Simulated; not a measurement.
# The TiSi2N4 monolayer between two gates

Aim: charge, voltage and capacitance of the TiSi2N4 monolayer in a field-effect set-up.

Calculated with an electronic-structure code; plane-wave DFT, PBE-D3(BJ), built-in PAW.

## (1) Set-up

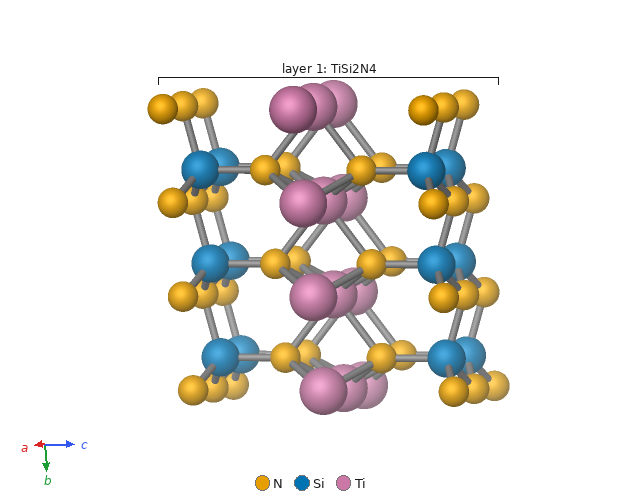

The starting structure, seen from the side, with the c axis across the page (nitrogen orange, silicon blue, titanium pink). 2×3×1 cells are drawn. Bonds to atoms that aren't drawn are left out. Some periodic images of atoms are drawn too.

The cell holds 7 atoms: 4 N, 2 Si and 1 Ti. Its edges and angles: a = 2.920 Å, b = 2.920 Å, c = 45.043 Å, α = 90.0°, β = 90.0°, γ = 120.0°. Vacuum lies along c.

Structure file:

```xyz
7
Lattice="2.9200 0.0000 0.0000 -1.4600 2.5288 0.0000 0.0000 0.0000 45.0425" Properties=species:S:1:pos:R:3
N     0.0000    0.0000   19.0000
Si    0.0000    1.6859   19.4694
N     0.0000    1.6859   21.2194
Ti    0.0000    0.0000   22.5213
N     0.0000    1.6859   23.8231
Si    0.0000    1.6859   25.5731
N     0.0000    0.0000   26.0425
```

## (2) Relaxing the slab

The starting cell is a guess, so the in-plane lattice and the atoms are relaxed first, with the slab cut off from its images along the normal.

File input.yaml:

```yaml
crystal:
  lattice:
    - [2.92, 0.0, 0.0]
    - [-1.46, 2.5287941791, 0.0]
    - [0.0, 0.0, 45.0425286479]
  atoms:
    - { symbol: "N", position: [0.0, 0.0, 0.4218235648] }
    - { symbol: Si, position: [0.3333333333, 0.6666666667, 0.4322455436] }
    - { symbol: "N", position: [0.3333333333, 0.6666666667, 0.4710977141] }
    - { symbol: Ti, position: [0.0, 0.0, 0.5] }
    - { symbol: "N", position: [0.3333333333, 0.6666666667, 0.5289022859] }
    - { symbol: Si, position: [0.3333333333, 0.6666666667, 0.5677544564] }
    - { symbol: "N", position: [0.0, 0.0, 0.5781764352] }
  periodic: [true, true, false]
kpoints:
  mp_grid: { grid: [12, 12, 1] }
hamiltonian:
  xc: pbe
  dispersion: d3bj
scf:
  occupations: { method: fermi_dirac, width: 0.05 }
  convergence: { dr2_threshold: 1.0e-09 }
relax:
  f_tol: 0.004
  max_steps: 90
  cell: {}
output:
  write_potential: true
  write_density: true
  volumetric_format: npy
```

Run with:

```bash
> dft run input.yaml --threads 4 --pin off --max-ram 12288MiB --backend cpu --events-out ev --progress --plain --runs-dir out
```

Numbers of over 12 decimals in the logs are rounded to 6 here.

The program printed:

```text
Warning: relax.cell: scf.convergence.dr2_threshold = 1e-9 eV is looser than the 2.41007176491e-10 eV advised for a relaxation that steers and ends on the stress (1e-10 eV for each atom of the cell: 7, times the square of relax.cell.stress_2d_tol = 0.05 N/m over 17.0 Å (the atoms' height at the walk's start and 5 Å past either face), 2.934e-2 GPa, over a crystal's default 0.05). What an SCF threshold leaves in a stress goes as its square root, and in the free energy as the threshold itself, and one threshold admits the most on a small cell: [figures from the program's tests cut] Set scf.convergence.dr2_threshold to 2.41007176491e-10 eV or tighter. [rest of the remark cut]
Engine: dft, aarch64-unknown-linux-gnu
Pseudopotentials: kind: paw
Pseudopotential: N, paw, valence charge 5, recommended cutoff 420 eV (normal), N.paw
Pseudopotential: Si, paw, valence charge 4, recommended cutoff 420 eV (normal), Si.paw
Pseudopotential: Ti, paw, valence charge 12, recommended cutoff 420 eV (normal), Ti.paw
Functional definition: PBE
  parameter kappa = 0.804
  parameter beta = 0.066725
  exchange = pbe_x(kappa = kappa, mu = beta*pi^2/3)
  correlation = pbe_c(beta = beta)
Crystal: 7 atoms, lattice volume = 332.598 Å³
Basis set: ecut = 420 eV, 6463 PW (Γ), exchange–correlation on 40×40×640 points (8 copies of the dense FFT grid, shifted against one another)
Bands: 27, of which v1, the nominal top of the filled ones, is band 20 counted from 1 (19 counted from 0)
Symmetry: 12 space group operations
Space group: P-6m2 (ITA 187), of the structure as read, at distance tolerance 6.9e-5 Å
k-points: 19 of 144 (time reversal used)
Non-local potential: N, projectors of the file, l = 0: 2, l = 1: 2, l = 2: 1
Non-local potential: Si, projectors of the file, l = 0: 2, l = 1: 2, l = 2: 2
Non-local potential: Ti, projectors of the file, l = 0: 3, l = 1: 2, l = 2: 3, l = 3: 1
PAW form: soft (Blöchl's): semilocal exchange-correlation on the pseudo side does not see the compensation charge
PAW one-centre angular grid: N, 110 points (default); XC on 64 Gauss nodes
PAW one-centre angular grid: Si, 110 points (default); XC on 64 Gauss nodes
PAW one-centre angular grid: Ti, 590 points (default); XC on 64 Gauss nodes
Initial density: superposition of atomic densities (neutral atoms: chi_scale 0, normalization atom), corrected by the library's trained network
Initial wavefunctions: pseudopotential atomic-orbital guess
Functional: x = pbe(κ = 0.804, μ = 0.219515), c = pbe(β = 0.066725)
SCF iter   1: F=—  HF=-5315.805902 eV  |F-HF|=—  |Δ(HF+E_count)|=         —  Δρ=2.66e-3  dr2=7.90e-2  ethr=1.77e-3  ⟨swp⟩=12.1  Hψ=4062  notcnv=0  defer=19
preconditioner: auto → Resta (q_TF=auto, 1.917 Å⁻¹)  ε∞=2.2  [insulator: Δε(μ)=1.119 eV  Ē_g=10.640 eV  σ=0.050 eV  W_gap=1.00  n_scr=26 (ndim 8)  ℏωp=11.5 eV  f_vac=0.764  D(μ)=0.00/eV (n_scr^D=0)  ε∞_Penn≈2.2  vacuum switching on, ρ_ref=8.2e-3 e/Å³]
SCF iter   2: F=—  HF=-5315.810977 eV  |F-HF|=—  |Δ(HF+E_count)|=   5.08e-3  Δρ=4.47e-3  dr2=1.13e-1  ethr=1.97e-4  ⟨swp⟩=4.4  Hψ=1284  notcnv=0  defer=34
SCF iter   3: F=—  HF=-5315.798120 eV  |F-HF|=—  |Δ(HF+E_count)|=   1.29e-2  Δρ=1.23e-3  dr2=6.51e-3  ethr=1.97e-4  ⟨swp⟩=2.5  Hψ=652  notcnv=0  defer=34
SCF iter   4: F=—  HF=-5315.800574 eV  |F-HF|=—  |Δ(HF+E_count)|=   2.45e-3  Δρ=5.46e-4  dr2=1.24e-3  ethr=1.63e-5  ⟨swp⟩=3.5  Hψ=1114  notcnv=0  defer=34
SCF iter   5: F=—  HF=-5315.800891 eV  |F-HF|=—  |Δ(HF+E_count)|=   3.17e-4  Δρ=1.60e-4  dr2=8.66e-5  ethr=3.11e-6  ⟨swp⟩=2.7  Hψ=878  notcnv=0  defer=34
SCF iter   6: F=—  HF=-5315.800708 eV  |F-HF|=—  |Δ(HF+E_count)|=   1.83e-4  Δρ=6.13e-5  dr2=1.74e-5  ethr=2.17e-7  ⟨swp⟩=3.4  Hψ=1126  notcnv=0  defer=34
SCF iter   7: F=—  HF=-5315.800705 eV  |F-HF|=—  |Δ(HF+E_count)|=   2.71e-6  Δρ=3.30e-5  dr2=3.79e-6  ethr=4.36e-8  ⟨swp⟩=3.0  Hψ=926  notcnv=0  defer=34
SCF iter   8: F=—  HF=-5315.800756 eV  |F-HF|=—  |Δ(HF+E_count)|=   5.12e-5  Δρ=7.37e-6  dr2=2.15e-7  ethr=9.48e-9  ⟨swp⟩=3.1  Hψ=946  notcnv=0  defer=34
SCF iter   9: F=—  HF=-5315.800756 eV  |F-HF|=—  |Δ(HF+E_count)|=   9.12e-8  Δρ=1.71e-6  dr2=8.06e-9  ethr=5.37e-10  ⟨swp⟩=3.2  Hψ=1064  notcnv=0  defer=34
SCF iter  10: F=-5315.800756 eV  HF=-5315.800756 eV  |F-HF|=2.55e-11  |Δ(HF+E_count)|=   4.22e-9  Δρ=2.38e-7  dr2=1.65e-10  ethr=2.50e-12  ⟨swp⟩=10.3  Hψ=4624  notcnv=0
SCF 1 converged in 10 iterations: F = -5315.800756 eV  dr2 = 1.65e-10
  Residual-converged pass: ⟨swp⟩=1.1  Hψ=597  notcnv=0  max |occ|·‖R‖ = 7.0e-9 eV (tolerance 1.0e-8 eV)  dr2=1.65e-10  dr2_onsite=1.96e-11  max |Δocc| = 7.7e-16
  greatest PAW one-centre occupation: 0.999 electrons in one spin orbital (limit 2), on the Ti atom at site 3 (counted from 0), in its partial waves of l = 0
relax step   1: F+E_penalty+E_count = -5315.80075618 eV  Δ(F+E_penalty+E_count) = +0.000e0 eV  max|allowed force component| = 2.566e0 eV/Å  Δτ_max = 0.0000 Å  P = -0.630 N/m  Ω = 332.598 Å³  fix = [c, alpha, beta]  reactions: c -0.000 N/m  (10 SCF iters, accepted)
Crystal: 7 atoms, lattice volume = 336.297 Å³
Basis set: ecut = 420 eV, 6475 PW (Γ), exchange–correlation on 40×40×640 points (8 copies of the dense FFT grid, shifted against one another)
Initial density: handed on by an earlier stage of this run
Initial wavefunctions: those handed on with the density
iter 1 solved again at ethr=2.39e-3 eV; its pass at ethr=3.10e-3 eV (dr2=9.54e-1 eV) is discarded
SCF iter   1: F=—  HF=-5316.356585 eV  |F-HF|=—  |Δ(HF+E_count)|=         —  Δρ=1.61e-2  dr2=9.58e-1  ethr=2.39e-3  ⟨swp⟩=1.8  Hψ=4131  notcnv=0
preconditioner: auto → Resta (q_TF=auto, 1.913 Å⁻¹)  ε∞=2.1  [insulator: Δε(μ)=1.194 eV  Ē_g=10.846 eV  σ=0.050 eV  W_gap=1.00  n_scr=26 (ndim 8)  ℏωp=11.5 eV  f_vac=0.777  D(μ)=0.00/eV (n_scr^D=0)  ε∞_Penn≈2.1  vacuum switching on, ρ_ref=8.5e-3 e/Å³]
SCF iter   2: F=—  HF=-5316.196893 eV  |F-HF|=—  |Δ(HF+E_count)|=   1.60e-1  Δρ=8.04e-3  dr2=2.95e-1  ethr=2.39e-3  ⟨swp⟩=4.2  Hψ=1131  notcnv=0  defer=3
SCF iter   3: F=—  HF=-5316.177159 eV  |F-HF|=—  |Δ(HF+E_count)|=   1.97e-2  Δρ=6.91e-3  dr2=1.95e-1  ethr=7.37e-4  ⟨swp⟩=5.0  Hψ=1433  notcnv=0  defer=33
SCF iter   4: F=—  HF=-5316.153584 eV  |F-HF|=—  |Δ(HF+E_count)|=   2.36e-2  Δρ=2.68e-3  dr2=2.03e-2  ethr=4.87e-4  ⟨swp⟩=3.6  Hψ=1015  notcnv=0  defer=33
SCF iter   5: F=—  HF=-5316.152167 eV  |F-HF|=—  |Δ(HF+E_count)|=   1.42e-3  Δρ=7.46e-4  dr2=8.07e-4  ethr=5.07e-5  ⟨swp⟩=3.3  Hψ=1052  notcnv=0  defer=33
SCF iter   6: F=—  HF=-5316.152428 eV  |F-HF|=—  |Δ(HF+E_count)|=   2.61e-4  Δρ=2.36e-4  dr2=9.79e-5  ethr=2.02e-6  ⟨swp⟩=3.1  Hψ=1014  notcnv=0  defer=33
[...]
SCF iter   8: F=—  HF=-5316.211766 eV  |F-HF|=—  |Δ(HF+E_count)|=   4.41e-5  Δρ=5.35e-6  dr2=8.68e-8  ethr=1.48e-9  ⟨swp⟩=3.4  Hψ=1146  notcnv=0  defer=33
SCF iter   9: F=—  HF=-5316.211766 eV  |F-HF|=—  |Δ(HF+E_count)|=   3.99e-9  Δρ=8.70e-7  dr2=1.54e-9  ethr=2.17e-10  ⟨swp⟩=2.8  Hψ=1035  notcnv=0  defer=33
SCF iter  10: F=-5316.211766 eV  HF=-5316.211766 eV  |F-HF|=1.17e-10  |Δ(HF+E_count)|=  9.97e-10  Δρ=1.92e-7  dr2=9.82e-11  ethr=2.50e-12  ⟨swp⟩=13.3  Hψ=4502  notcnv=0
SCF 3 converged in 10 iterations: F = -5316.211766 eV  dr2 = 9.82e-11
relax step   3: F+E_penalty+E_count = -5316.21176577 eV  Δ(F+E_penalty+E_count) = -5.941e-2 eV  max|allowed force component| = 1.631e-1 eV/Å  Δτ_max = 0.0712 Å  P = +0.128 N/m  Ω = 332.895 Å³  energy of the carried Pulay correction = -1.909e-4 eV  fix = [c, alpha, beta]  reactions: c +0.000 N/m  (10 SCF iters, accepted)
[...]
relax step   4: F+E_penalty+E_count = -5316.21401179 eV  Δ(F+E_penalty+E_count) = -2.246e-3 eV  max|allowed force component| = 6.520e-2 eV/Å  Δτ_max = 0.0054 Å  P = +0.353 N/m  Ω = 332.600 Å³  energy of the carried Pulay correction = -1.482e-6 eV  fix = [c, alpha, beta]  reactions: c +0.000 N/m  (8 SCF iters, accepted)
[...]
relax step   5: F+E_penalty+E_count = -5316.21396547 eV  Δ(F+E_penalty+E_count) = +4.633e-5 eV  max|allowed force component| = 4.734e-2 eV/Å  Δτ_max = 0.0022 Å  P = -0.135 N/m  Ω = 332.956 Å³  energy of the carried Pulay correction = -2.302e-4 eV  fix = [c, alpha, beta]  reactions: c -0.000 N/m  (9 SCF iters, accepted)
[...]
relax step   6: F+E_penalty+E_count = -5316.21410207 eV  Δ(F+E_penalty+E_count) = -1.366e-4 eV  max|allowed force component| = 2.215e-4 eV/Å  Δτ_max = 0.0009 Å  P = -0.000 N/m  Ω = 332.849 Å³  energy of the carried Pulay correction = -1.615e-4 eV  fix = [c, alpha, beta]  reactions: c -0.000 N/m  (8 SCF iters, accepted)
Initial wavefunctions: pseudopotential atomic-orbital guess (no wavefunctions were taken with the density)
iter 1 solved again at ethr=2.20e-7 eV; its pass at ethr=3.10e-3 eV (dr2=8.81e-5 eV) is discarded
SCF iter   1: F=—  HF=-5316.214400 eV  |F-HF|=—  |Δ(HF+E_count)|=         —  Δρ=6.49e-6  dr2=2.23e-8  ethr=2.20e-7  ⟨swp⟩=6.6  Hψ=6838  notcnv=0
eigensolver tolerance schedule: the retry pair's looser diagonalisation over-reported the residual by 3951.35 of it (diagonalisation noise at 0.39 of the residual, at the tolerance the schedule requests for it); recorded, not acted on — ethr = c·dr2/N_el stays at c = 1.0e-1
preconditioner: auto → Resta (q_TF=auto, 1.917 Å⁻¹)  ε∞=2.1  [insulator: Δε(μ)=1.369 eV  Ē_g=10.867 eV  σ=0.050 eV  W_gap=1.00  n_scr=26 (ndim 8)  ℏωp=11.5 eV  f_vac=0.769  D(μ)=0.00/eV (n_scr^D=0)  ε∞_Penn≈2.1  vacuum switching on, ρ_ref=8.6e-3 e/Å³]
SCF iter   2: F=—  HF=-5316.214270 eV  |F-HF|=—  |Δ(HF+E_count)|=   1.30e-4  Δρ=3.32e-6  dr2=1.18e-8  ethr=5.57e-11  ⟨swp⟩=5.9  Hψ=2000  notcnv=0
SCF iter   3: F=—  HF=-5316.214277 eV  |F-HF|=—  |Δ(HF+E_count)|=   7.02e-6  Δρ=2.37e-6  dr2=2.87e-9  ethr=2.94e-11  ⟨swp⟩=2.7  Hψ=790  notcnv=0
SCF iter   4: F=—  HF=-5316.214290 eV  |F-HF|=—  |Δ(HF+E_count)|=   1.27e-5  Δρ=6.00e-7  dr2=1.70e-9  ethr=7.17e-12  ⟨swp⟩=3.8  Hψ=1111  notcnv=0
SCF iter   5: F=-5316.214292 eV  HF=-5316.214292 eV  |F-HF|=1.67e-7  |Δ(HF+E_count)|=   1.40e-6  Δρ=3.56e-7  dr2=8.17e-10  ethr=2.50e-12  ⟨swp⟩=15.1  Hψ=4970  notcnv=0
SCF 7 converged in 5 iterations: F = -5316.214292 eV  dr2 = 8.17e-10
relax step   7: F+E_penalty+E_count = -5316.21429167 eV  Δ(F+E_penalty+E_count) = -1.896e-4 eV  max|allowed force component| = 1.575e-4 eV/Å  Δτ_max = 0.0000 Å  P = +0.008 N/m  Ω = 332.849 Å³  fix = [c, alpha, beta]  reactions: c +0.000 N/m  stress off target by 7.94e-3 N/m on what of the cell is left free  SCF on the basis re-selected at this cell (its energy is not comparable with the rows above)  (5 SCF iters)
basis re-selected at this cell: Δ(F+E_penalty+E_count) = -1.896e-4 eV, ΔP = +0.008 N/m vs the last step (what re-selecting the basis moved, of the pressure what is left beyond the Pulay correction that the steps carried, after the strain that the cell walked since its last selection, with what the two solves' SCF thresholds leave and, on support functions, any second-order correction that the steps lacked; it is no m [...]
WARN: The output density's exchange-correlation potential varies sharply where the density is thin. Do not read a vacuum level from v_tot or v_xc, or from such a field of the output density. On a cell that repeats whose density bears no net charge and no dipole along the vacuum's axis use v_es (v_loc + v_h of the components); under efield.dipole_correction with no amplitude use v_es + v_field, which holds any externa [...]
SCF converged after 5 iterations
Free energy (F): -5316.214292 eV
Harris-Foulkes:  -5316.214292 eV  (|F-HF|=1.67e-7)
Internal energy: -5316.214291 eV  (E = F + TS)
E sigma→0 (E₀):  -5316.214292 eV
Entropy (-TS):   -0.000000 eV (-0.000 meV/atom)
Fermi energy:    -6.023920 eV
--- Per-component energies (eV) ---
  E_band       = -772.758546
  E_kinetic    = 897.102019
  E_local      = -170954.268664  (includes V_loc(G=0)·N_el)
  E_nonlocal   = 235.041920
  E_hartree    = 84915.127007
  E_xc         = -454.662071
  E_vxc        = -529.716013  (∫ρ·V_xc dr)
  E_paw        = -2581.873874  (= ΣΔE_a)
  E_vpaw       = -251.170359  (= ΣTr[D̂ρ^β])
  E_aug_tail   = 0.000528  (compensation charges beyond the density's cutoff)
  E_ewald      = 82629.109574
  E_disp       = -1.790730  (pairwise vdW)
  E_smearing   = -0.000000  (= −TS)
  E_closure    = 0.000000  (closes the sum)
  Σ components = -5316.214292   (vs F -5316.214292, Δ=0.00e0)
--- Forces (eV/Å), atoms counted from 1 ---
  atom   1  N     -0.00000000    -0.00000000     0.00011545
  atom   2  Si     0.00000000     0.00000000     0.00008667
  atom   3  N     -0.00000000    -0.00000000    -0.00015746
  atom   4  Ti     0.00000000    -0.00000000    -0.00000000
  atom   5  N     -0.00000000    -0.00000000     0.00015746
  atom   6  Si     0.00000000     0.00000000    -0.00008667
  atom   7  N      0.00000000    -0.00000000    -0.00011545
  max |Σ_I F_I| component: 5.18e-16 eV/Å
--- 2D stress c σ (N/m, compression-positive) ---
        0.007938       0.000000       0.000000
        0.000000       0.007938       0.000000
        0.000000       0.000000       0.000000
  P = ½ c Tr σ = 0.0079 N/m
--- Band table (eV; the first three rows and the last of 19) ---
  k-point 0: bands = [... 16 lower, -8.3865, -7.2488, -7.1111, -7.1111, -4.2761, -2.2195, -2.2195, -2.1129, ... 3 higher]
  k-point 1: bands = [... 16 lower, -8.2986, -7.3904, -7.2335, -7.0508, -4.3383, -2.3315, -2.3185, -2.1537, ... 3 higher]
  k-point 2: bands = [... 16 lower, -8.0622, -7.7258, -7.5383, -7.1164, -4.6535, -2.4092, -2.3310, -2.2607, ... 3 higher]
  k-point 18: bands = [... 16 lower, -9.3766, -9.0046, -7.3025, -6.6487, -4.8110, -3.3136, -1.9810, -1.5773, ... 3 higher]
  the weakly bound empty levels are not read free of the cell's end (no_gap_told)
--- Relaxed structure (6 steps of the walk, 6 accepted, 1 SCFs on fresh bases) ---
  F+E_penalty+E_count = -5316.21429167 eV   max|allowed force component| = 1.575e-4 eV/Å   (the final SCF, on the basis selected at the relaxed cell)
  cell:  # Å, volume = 332.8492 Å³
    - [2.921104, 0.0, 0.0]
    - [-1.460552, 2.529751, 0.0]
    - [0.0, 0.0, 45.0425286479]
  atoms:
    - { symbol: N, position: [1.0573552618554993e-17, -5.135725556199063e-17, 0.423708] }
    - { symbol: Si, position: [0.333333, 0.666667, 0.435146] }
    - { symbol: N, position: [0.333333, 0.666667, 0.473916] }
    - { symbol: Ti, position: [1.0573552618555009e-17, -5.135725556199062e-17, 0.5] }
    - { symbol: N, position: [0.333333, 0.666667, 0.526084] }
    - { symbol: Si, position: [0.333333, 0.666667, 0.564854] }
    - { symbol: N, position: [1.0573552618554993e-17, -5.135725556199063e-17, 0.576292] }
```

Run time: 31 s. Hardware: 4 threads of Arm Neoverse V2, shared host; peak memory 0.68 GiB; 2 min of CPU time.

Step by step:

```
step  energy less that of the first step (eV)  largest force component (eV/Å)  volume (Å³)
   1                                   0.0000                          2.5658       332.60
   2                                  -0.3516                          0.9391       336.30
   3                                  -0.4110                          0.1631       332.89
   4                                  -0.4133                          0.0652       332.60
   5                                  -0.4132                          0.0473       332.96
   6                                  -0.4133                          0.0002       332.85
  7*                                  -0.4135                          0.0002       332.85
```

Relaxation steps marked * repeat the geometry before them on a plane-wave basis chosen anew for their cell, so energy and pressure can jump there.

The run keeps the 12 symmetry operations that it works with, so distortions that break them were not tested.

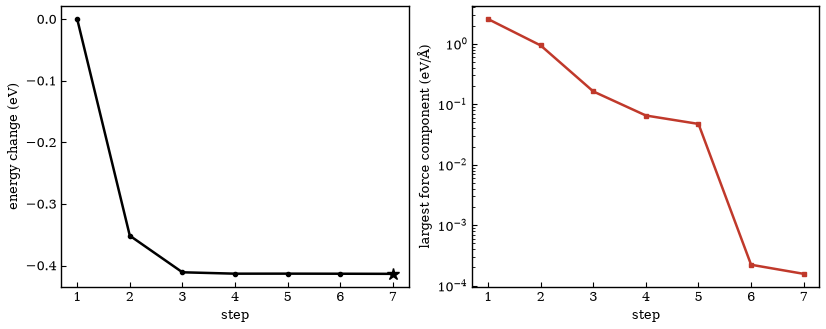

Energy and largest force along the relaxation. Stars mark steps on a basis chosen anew.

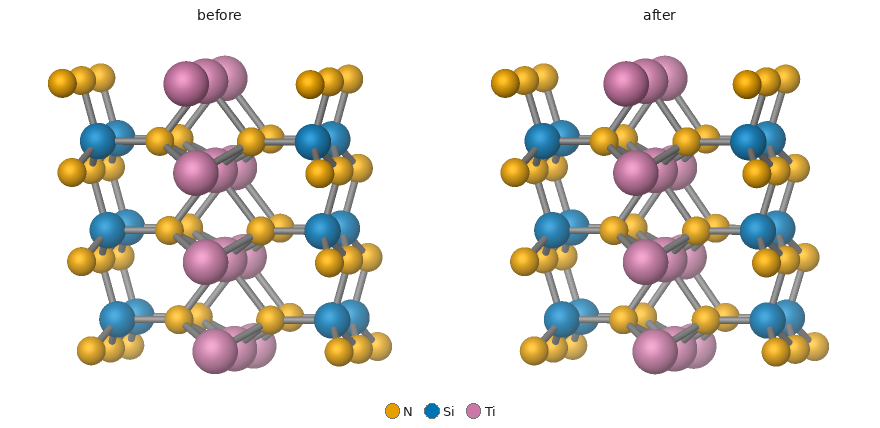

The structure before and after the relaxation, drawn at the same scale. Bonds to atoms that aren't drawn are left out.

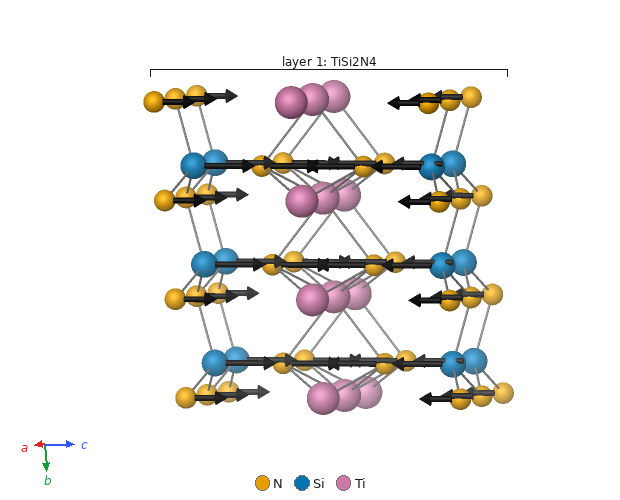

Displacements in the relaxation, exaggerated, measured against the changing cell; the longest in the cell stands for 0.13 Å. Bonds to atoms that aren't drawn are left out. 2×3×1 cells are drawn. Some periodic images of atoms are drawn too.

```
cell as run  before  after  change
      a (Å)   2.920  2.921  +0.0 %
      b (Å)   2.920  2.921  +0.0 %
```

The atoms that moved most (Å, along periodic axes as changes of fractional coordinates times the final cell, across vacuum about the mean position):

```
atom     dx     dy      dz  length
 Si6  0.000  0.000  -0.131   0.131
 Si2  0.000  0.000   0.131   0.131
  N5  0.000  0.000  -0.127   0.127
  N3  0.000  0.000   0.127   0.127
  N1  0.000  0.000   0.085   0.085
  N7  0.000  0.000  -0.085   0.085
```

The relaxed structure:

```cif
data_structure
_symmetry_space_group_name_H-M 'P 1'
_symmetry_Int_Tables_number 1
_cell_length_a 2.9211
_cell_length_b 2.9211
_cell_length_c 45.0425
_cell_angle_alpha 90.000
_cell_angle_beta 90.000
_cell_angle_gamma 120.000
_cell_volume 332.85
loop_
_atom_site_label
_atom_site_type_symbol
_atom_site_fract_x
_atom_site_fract_y
_atom_site_fract_z
_atom_site_occupancy
N1 N 0.00000 0.00000 0.42371 1
Si2 Si 0.33333 0.66667 0.43515 1
N3 N 0.33333 0.66667 0.47392 1
Ti4 Ti 0.00000 0.00000 0.50000 1
N5 N 0.33333 0.66667 0.52608 1
Si6 Si 0.33333 0.66667 0.56485 1
N7 N 0.00000 0.00000 0.57629 1
```

The lattice constant a goes from 2.920 to 2.921 Å.

(Continued in part 2 of 4.)

[Logs are printed without paths, hosts, clocks, repeated set-up lines and the standing remarks that a program may print on its own settings, such as how far it seeks lower states.]

[Hosts, paths, dates, database ids (printed as entryN), source tags and the programs' standing remarks are cut or masked in the printed files.]

[Maps of the electrostatic potential energy from the program leave out the sawtooth potential of an applied field or a dipole correction, so their vacuum need not be flat; planar profiles and work functions include it.]
